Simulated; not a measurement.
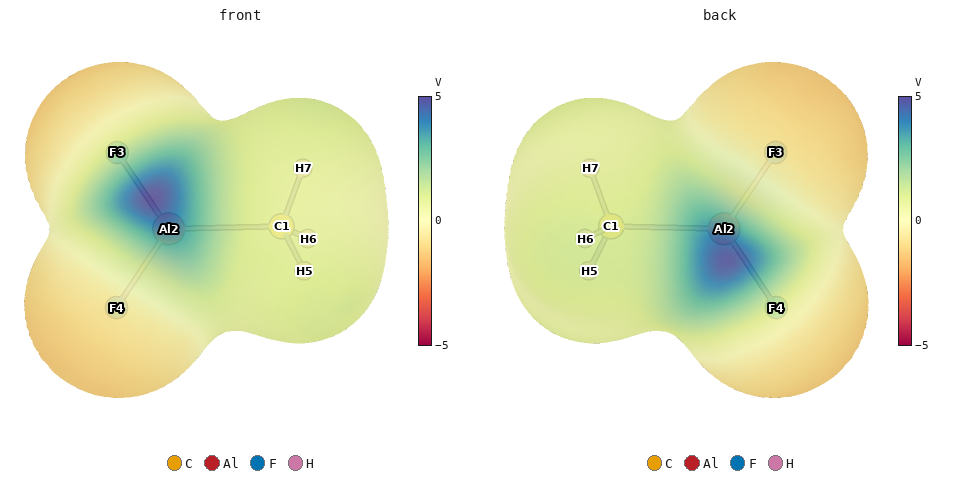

*CH3AlF2 (SMILES [CH3][Al]([F])[F]). The molecular electrostatic potential painted on the density surface at 0.002 e/bohr³, seen from the front and from behind; the colour scale runs from red (negative) to blue (positive).*

Geometry: PBE0-D3(BJ)/def2-SVP.

Level of theory: isolated molecule in a Gaussian basis; Kohn-Sham density functional theory, functional PBE0.

```yaml
atoms:
  - { symbol: C, position_ang: [0.8449, 0.0966, 0.3469] }
  - { symbol: Al, position_ang: [-0.6700, -0.6563, -0.5743] }
  - { symbol: F, position_ang: [-2.1007, -0.9793, 0.2007] }
  - { symbol: F, position_ang: [-0.6408, -1.0073, -2.1953] }
  - { symbol: H, position_ang: [1.7869, -0.0970, -0.1878] }
  - { symbol: H, position_ang: [0.7284, 1.1901, 0.4296] }
  - { symbol: H, position_ang: [0.9304, -0.2986, 1.3708] }
```

> Which sites attract a positive test charge, and which a negative one?

A positive charge is drawn to the negative regions and a negative charge to the positive ones. The most negative region (about −1.3 V) lies over F3 and F4, the most positive (about +4.7 V) over Al2.

Timing: the run behind this (7 atoms in its input) took 7.8 s on one thread of Arm Neoverse V1. Launch command: `dft run input.yaml --threads 1 --pin off --max-ram 2610MiB --events-out events.jsonl --progress --plain --runs-dir runs`. The host was shared, and the program was a development build.
